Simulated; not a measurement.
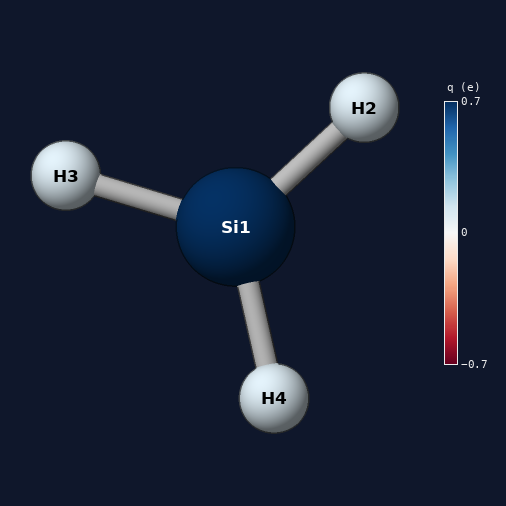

Atoms are coloured by their Mulliken charges. State: charge +1, singlet. Geometry: atoms displaced at random (about 0.03 Å) from a stationary point of GFN2-xTB. Method: RKS BHLYP-D4/def2-TZVPP.

Give the Mulliken charges atom by atom.

```json
{"atom": "Si1", "value (e)": "0.70"}
{"atom": "H2", "value (e)": "0.10"}
{"atom": "H3", "value (e)": "0.10"}
{"atom": "H4", "value (e)": "0.10"}
```

Mulliken values depend strongly on the basis set and can even reverse the polarity of a bond.

The BHLYP-D4/def2-TZVPP run behind this (4 atoms in its input) took 0.45 s (wall time) on 4 threads (processor not recorded). The program was a development build.
